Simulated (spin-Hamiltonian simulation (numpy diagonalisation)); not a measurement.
# Muon spin polarisation beside ¹⁹F nuclei

Without an applied field, a muon's spin precesses in the fields of nearby nuclear moments. The curve is computed for a muon at rest with two ¹⁹F nuclei on opposite sides, both 1.25 Å away, averaged over a powder.

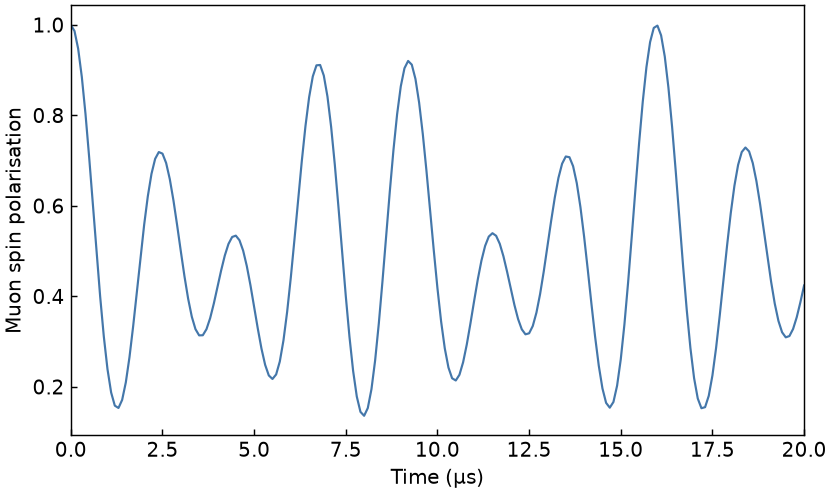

The polarisation first falls to 0.15 at 1.3 µs. The beat pattern contains several frequencies, the strongest near 0.44 and 0.31 MHz. They scale with the dipolar frequency (μ₀/4π) h γ_μ γ_n / r³, 0.184 MHz for the ¹⁹F nuclei, and so with 1/r³: the signal measures the distance to them. For this arrangement of nuclei a share of 0.49 doesn't oscillate.
